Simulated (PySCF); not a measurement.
## NMR shielding calculation, with input and output: C3H9AlO

System: C3H9AlO, SMILES CC(C)[O][AlH2].
Method: GIAO PBE0/pcSseg-1 NMR shielding, non-relativistic, IEF-PCM methanol (PySCF 2.14.0).

The geometry comes from this level: PBE0-D3(BJ)/def2-SVP. It belongs to a series of runs on one base structure; here: solvent methanol. Figures and captions count atoms from 1; the log counts them from 0 in places.

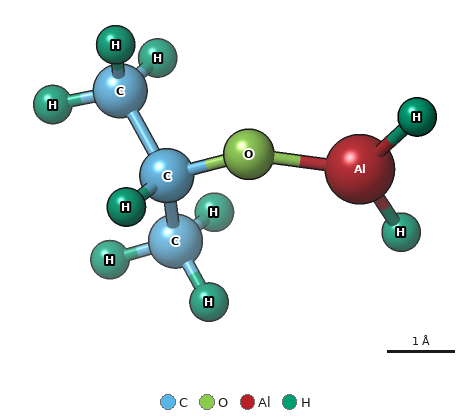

Fig. 1: The structure as given in the input (ball-and-stick view, seen at a tilt). Sticks mark near contacts. Bond lengths as drawn: Al–H 1.58 to 1.59 Å, Al–O 1.69 Å, C–C 1.52 Å, C–H 1.10 to 1.11 Å and C–O 1.40 Å.

## The input
```
{"job": {"kind": "nmr", "xc": "PBE0", "basis": "pcSseg-1", "solvent": "methanol", "pop": false}, "charge": 0, "multiplicity": 1}
C     -1.377797    -1.030635     0.194469
C     -0.693781     0.107606     0.935182
C     -1.130853     1.469863     0.421370
O      0.699755     0.016540     0.867679
Al     2.002249    -0.850353     0.216446
H     -2.471583    -0.970594     0.300607
H     -1.136748    -0.995264    -0.880885
H     -1.051551    -2.007478     0.583929
H     -0.977638     0.040980     2.003978
H     -2.215716     1.611916     0.541058
H     -0.610136     2.267568     0.970365
H     -0.883500     1.570930    -0.647785
H      1.763090    -2.135964    -0.684150
H      3.436252    -0.290427     0.578193
```

The first line tells a small driver script what to run in PySCF; the rest is the geometry in Å.

Command:
```bash
OMP_NUM_THREADS=1 python <driver script> task.json out
```

## What the program printed
```
coarse grid: 11552 points
cycle   1  E = -436.8984332997  dE =  2.207e-01  |g| = 7.594e-01  |ddm| = 3.090e+00
cycle   2  E = -436.6516492727  dE =  2.468e-01  |g| = 1.344e+00  |ddm| = 1.581e+00
cycle   3  E = -437.0066913891  dE = -3.550e-01  |g| = 1.407e-01  |ddm| = 1.175e+00
cycle   4  E = -437.0104012157  dE = -3.710e-03  |g| = 4.724e-02  |ddm| = 1.228e-01
cycle   5  E = -437.0109338671  dE = -5.327e-04  |g| = 4.849e-03  |ddm| = 3.572e-02
cycle   6  E = -437.0109386834  dE = -4.816e-06  |g| = 1.243e-03  |ddm| = 4.809e-03
final grid: 105072 points
cycle   7  E = -437.0510105712  dE = -1.612e-05  |g| = 1.119e-02  |ddm| = 2.028e-02
cycle   8  E = -437.0509855995  dE =  2.497e-05  |g| = 1.627e-02  |ddm| = 1.700e-02
cycle   9  E = -437.0510353350  dE = -4.974e-05  |g| = 1.682e-03  |ddm| = 1.035e-02
cycle  10  E = -437.0510359367  dE = -6.017e-07  |g| = 1.011e-04  |ddm| = 1.320e-03
cycle  11  E = -437.0510359386  dE = -1.892e-09  |g| = 4.047e-05  |ddm| = 1.218e-04
cycle  12  E = -437.0510359389  dE = -2.907e-10  |g| = 1.450e-05  |ddm| = 3.741e-05
```

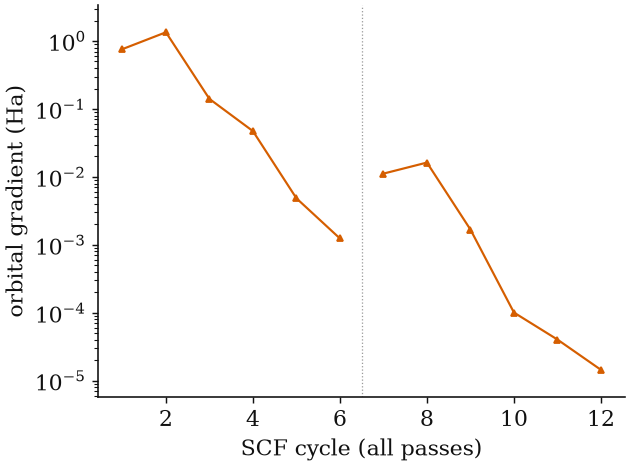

Fig. 2: Convergence of the self-consistent field: orbital gradient against the SCF cycle. The dotted line marks the change from a coarse to the final integration grid. The first 6 cycles use a coarse grid, the final grid takes over at cycle 7, and the field converges after 12 cycles in all.

```
converged SCF energy = -437.0510359389

GIAO shielding tensors (ppm)
atom      isotropic    diamagn.    paramagn.     s11        s22        s33       span
  0 C      156.530     250.165     -93.635    142.215    145.522    181.854     39.639
  1 C      115.446     238.071    -122.626     90.524    100.599    155.215     64.691
  2 C      155.696     248.584     -92.889    136.874    145.708    184.504     47.630
  3 O      202.037     399.402    -197.365    112.008    212.208    281.893    169.885
  4 Al     405.080     794.737    -389.657    362.255    390.777    462.208     99.954
  5 H       29.960      29.280       0.680     25.961     27.896     36.022     10.062
  6 H       30.124      31.425      -1.301     28.021     28.283     34.068      6.047
  7 H       29.707      30.173      -0.466     26.220     27.637     35.264      9.044
  8 H       26.945      28.793      -1.848     23.767     25.863     31.205      7.438
  9 H       30.127      28.901       1.226     26.128     27.894     36.358     10.230
 10 H       29.728      29.235       0.493     26.201     27.512     35.473      9.272
 11 H       30.282      30.527      -0.245     27.776     28.836     34.235      6.459
 12 H       26.964      29.585      -2.621     23.597     25.792     31.502      7.905
 13 H       27.262      29.194      -1.932     23.995     25.094     32.696      8.701
```

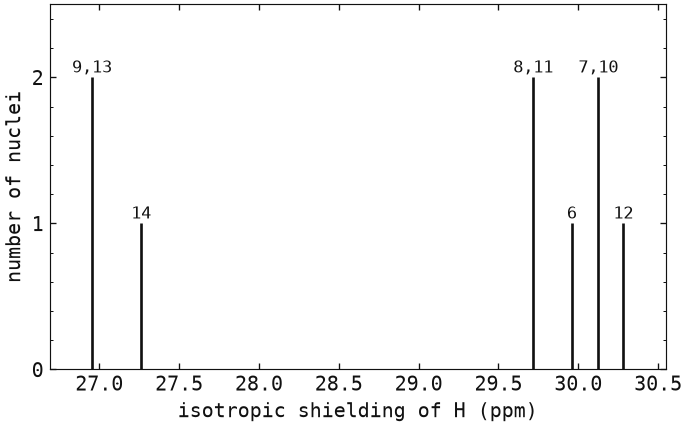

Fig. 3: Isotropic shieldings of the hydrogen nuclei in this fixed geometry, labelled by atom number; shielding grows to the right, so chemical shift grows to the left. The least shielded is H9 (26.9 ppm), the most shielded H12 (30.3 ppm).

## Key numbers

```json
{"quantity": "outcome", "value": "converged"}
{"quantity": "total energy", "value": "−437.051036 hartree"}
{"quantity": "HOMO", "value": "−7.76 eV"}
{"quantity": "LUMO", "value": "−0.52 eV"}
{"quantity": "dipole moment", "value": "1.39 D"}
{"quantity": "isotropic shielding, C", "value": "115.4 to 156.5 ppm"}
{"quantity": "isotropic shielding, O", "value": "202.0 ppm"}
{"quantity": "isotropic shielding, Al", "value": "405.1 ppm"}
{"quantity": "isotropic shielding, H", "value": "26.9 to 30.3 ppm"}
{"quantity": "hardware", "value": "1 CPU thread, shared host"}
{"quantity": "wall time", "value": "29 s"}
{"quantity": "peak memory", "value": "0.85 GiB"}
```
